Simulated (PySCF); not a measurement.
## Core-level calculation of C2HCl3

C2HCl3, SMILES ClC=C(Cl)Cl, computed with delta-SCF UKS PBE, pcX-2 on the ionised atom, pcseg-1 elsewhere, spin-free X2C (PySCF 2.14.0).

Figures and captions count atoms from 1; the log counts them from 0 in places.

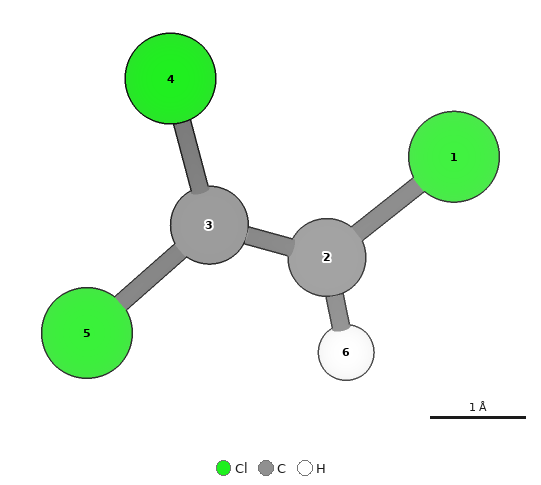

Figure 1. The input geometry (ball-and-stick view, seen at a tilt; atoms are numbered from 1 in the order of the input).

The input
```
{"job": {"kind": "xps", "xc": "PBE"}, "charge": 0, "multiplicity": 1}
Cl     0.608765     0.764775    -1.926807
C      0.280942    -0.286761    -0.620820
C     -0.246570     0.117784     0.541784
Cl    -0.664667     1.742409     0.877998
Cl    -0.541960    -1.013345     1.804525
H      0.529052    -1.337163    -0.779012
```

The first line tells a small driver script what to run in PySCF; the rest is the geometry in Å.

Machine: 1 CPU thread, shared host.

Command:
```bash
OMP_NUM_THREADS=1 python <driver script> task.json out
```

The program's output
```
ground state, core basis on atom 0 (Cl), 129 functions
  cycle   1  E = -1460.65393696  |g| = 2.95e-01
  cycle   2  E = -1460.58511703  |g| = 6.00e-01
  cycle   3  E = -1460.67093979  |g| = 1.28e-01
  cycle   4  E = -1460.67524973  |g| = 4.43e-02
  cycle   5  E = -1460.67567473  |g| = 2.25e-02
  cycle   6  E = -1460.67581113  |g| = 2.51e-03
  cycle   7  E = -1460.67581157  |g| = 7.35e-04
  cycle   8  E = -1460.67581243  |g| = 1.66e-04
  E(ground) = -1460.67583336 Eh
hole in Cl 1s of atom 0
  cycle   1  E = -1355.60375563  |g| = 5.56e+00
  cycle   2  E = -1353.76371671  |g| = 2.89e+00
[... 104 cycles left out ...]
  cycle   1  E = -1452.61387723  |g| = 1.67e+00
  cycle   2  E = -1450.15004099  |g| = 2.17e+00
  cycle   3  E = -1452.07605200  |g| = 1.20e+00
  cycle   4  E = -1453.02378012  |g| = 3.13e-01
  cycle   5  E = -1453.03793767  |g| = 2.92e-01
  cycle   6  E = -1453.07699496  |g| = 7.92e-02
  cycle   7  E = -1453.07980157  |g| = 3.45e-02
  cycle   8  E = -1453.08041185  |g| = 7.95e-03
  cycle   9  E = -1453.08045448  |g| = 2.27e-03
  cycle  10  E = -1453.08045838  |g| = 3.61e-04
  E(ion) = -1453.08059948 Eh   <S^2> = 0.7519   hole on atom = 1.001   binding energy = 206.674 eV
  2p3/2 = 205.910 eV   2p1/2 = 207.584 eV
```

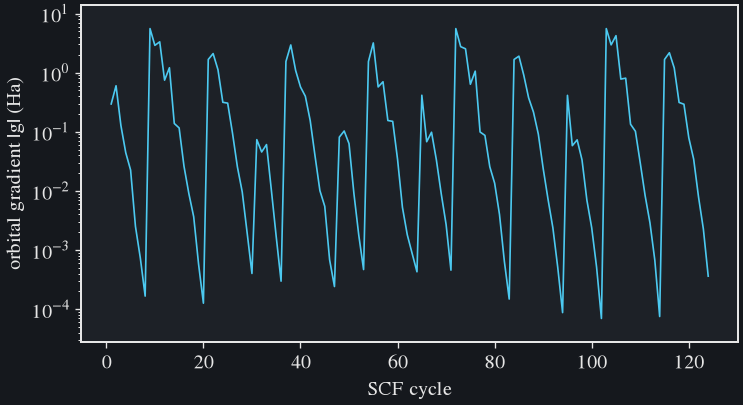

Figure 2. Convergence of the self-consistent field: orbital gradient |g| against the SCF cycle. All cycles printed in the log are drawn one after another.

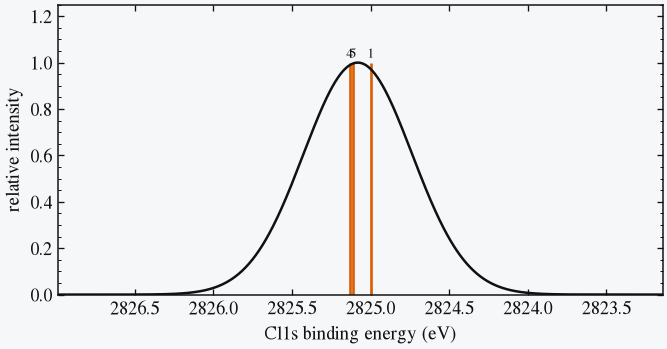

Figure 3. Cl1s binding energies by ΔSCF of the atoms computed, labelled by atom number, with a Gaussian envelope of 0.8 eV full width. They run from 2825.00 eV (atom 1) to 2825.13 eV (atom 4).

Summary

- outcome: converged
- wall time: 15 s
- peak memory: 0.52 GiB

Hardware: one thread of Arm Neoverse V1. The machine was shared with other jobs.
